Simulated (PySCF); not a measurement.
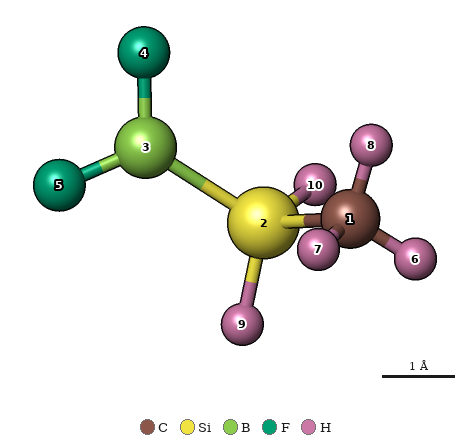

*The structure (ball-and-stick view, seen at a tilt; atoms are numbered from 1 in the order of the input).*

Bond lengths as drawn: B–F 1.32 Å, B–Si 1.99 Å, C–H 1.09 Å, C–Si 1.91 Å and H–Si 1.47 Å.

## Run report: CH₅BF₂Si, NMR shielding calculation

CH₅BF₂Si, computed with GIAO PBE0/6-31G* NMR shielding, non-relativistic, gas phase (PySCF 2.14.0).

The geometry comes from this level: GFN2-xTB. Figures and captions count atoms from 1; the log counts them from 0 in places.

## The program's output
```
coarse grid: 9072 points
cycle   1  E = -554.7649689063  dE =  2.920e-01  |g| = 6.894e-01  |ddm| = 2.688e+00
cycle   2  E = -554.6846324613  dE =  8.034e-02  |g| = 9.796e-01  |ddm| = 9.588e-01
cycle   3  E = -554.8510884325  dE = -1.665e-01  |g| = 4.143e-02  |ddm| = 5.669e-01
cycle   4  E = -554.8513644549  dE = -2.760e-04  |g| = 2.300e-02  |ddm| = 4.754e-02
cycle   5  E = -554.8514966198  dE = -1.322e-04  |g| = 3.139e-03  |ddm| = 2.089e-02
cycle   6  E = -554.8514998486  dE = -3.229e-06  |g| = 4.827e-04  |ddm| = 4.181e-03
final grid: 84416 points
cycle   7  E = -554.8301856974  dE = -2.354e-05  |g| = 4.771e-03  |ddm| = 1.563e-02
cycle   8  E = -554.8301833416  dE =  2.356e-06  |g| = 5.627e-03  |ddm| = 8.434e-03
cycle   9  E = -554.8301917949  dE = -8.453e-06  |g| = 2.294e-04  |ddm| = 4.650e-03
cycle  10  E = -554.8301918105  dE = -1.556e-08  |g| = 6.813e-05  |ddm| = 3.452e-04
cycle  11  E = -554.8301918115  dE = -9.932e-10  |g| = 3.353e-05  |ddm| = 7.592e-05
cycle  12  E = -554.8301918117  dE = -1.772e-10  |g| = 6.575e-06  |ddm| = 2.146e-05
```

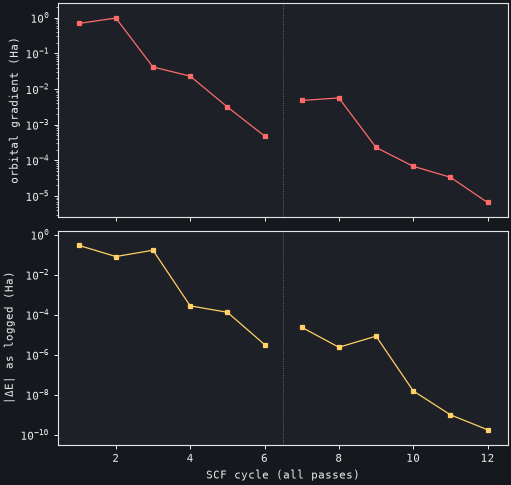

*Convergence of the self-consistent field: orbital gradient and size of the energy change against the SCF cycle. The dotted line marks the change from a coarse to the final integration grid.*

The first 6 cycles use a coarse grid, the final grid takes over at cycle 7, and the field converges after 12 cycles in all.

```
converged SCF energy = -554.8301918117

GIAO shielding tensors (ppm)
atom      isotropic    diamagn.    paramagn.     s11        s22        s33       span
  0 C      205.716     250.252     -44.536    201.297    206.052    209.800      8.503
  1 Si     482.471     883.776    -401.305    460.250    483.406    503.756     43.506
  2 B       82.813     196.500    -113.687     55.998     93.431     99.010     43.012
  3 F      209.977     469.601    -259.624      2.944    273.721    353.266    350.322
  4 F      206.777     468.748    -261.970     -2.080    272.256    350.155    352.235
  5 H       32.177      29.595       2.582     27.402     29.111     40.017     12.616
  6 H       32.323      30.314       2.009     27.650     29.855     39.464     11.813
  7 H       32.288      30.344       1.944     27.451     29.861     39.552     12.101
  8 H       28.489      30.138      -1.649     25.285     26.578     33.605      8.320
  9 H       28.408      29.991      -1.583     25.624     26.233     33.368      7.743
```

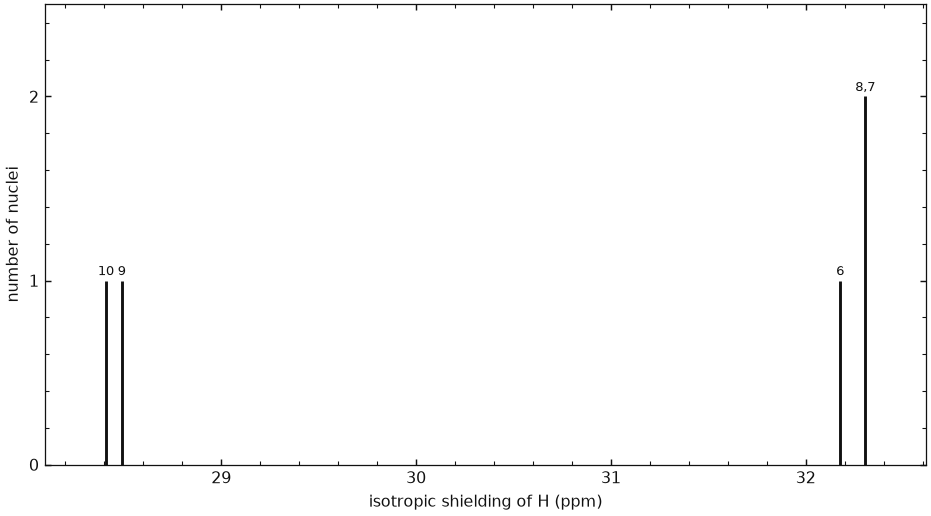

*Isotropic shieldings of the hydrogen nuclei in this fixed geometry, labelled by atom number; shielding grows to the right, so chemical shift grows to the left.*

The least shielded is H10 (28.4 ppm), the most shielded H7 (32.3 ppm).

This output came from the following input.

## Input
```
{"job": {"kind": "nmr", "xc": "PBE0", "basis": "6-31G*", "pop": false}, "charge": 0, "multiplicity": 1}
C     -1.387745    -0.509295     0.007482
Si     0.049093     0.713513    -0.264329
B      1.772810    -0.105777     0.284093
F      2.354663    -1.101900    -0.361841
F      2.479448     0.268787     1.336490
H     -2.332290    -0.074960    -0.303504
H     -1.482776    -0.789415     1.053520
H     -1.240211    -1.420858    -0.565639
H     -0.250581     1.945097     0.481731
H      0.046472     1.079463    -1.690530
```

The first line tells a small driver script what to run in PySCF; the rest is the geometry in Å.

Command:
```bash
OMP_NUM_THREADS=1 python <driver script> task.json out
```

## Results in brief

```json
{"quantity": "outcome", "value": "converged"}
{"quantity": "total energy", "value": "−554.830192 hartree"}
{"quantity": "HOMO", "value": "−8.80 eV"}
{"quantity": "LUMO", "value": "−0.79 eV"}
{"quantity": "dipole moment", "value": "1.30 D"}
{"quantity": "isotropic shielding, C", "value": "205.7 ppm"}
{"quantity": "isotropic shielding, Si", "value": "482.5 ppm"}
{"quantity": "isotropic shielding, B", "value": "82.8 ppm"}
{"quantity": "isotropic shielding, F", "value": "206.8 to 210.0 ppm"}
{"quantity": "isotropic shielding, H", "value": "28.4 to 32.3 ppm"}
{"quantity": "hardware", "value": "1 CPU thread, shared host"}
{"quantity": "wall time", "value": "4.1 s"}
{"quantity": "peak memory", "value": "0.45 GiB"}
```

## Remarks

Settings noted for this run: PBE0/6-31G*.

Hardware used: one thread of Arm Neoverse V1. The machine was shared with other jobs.
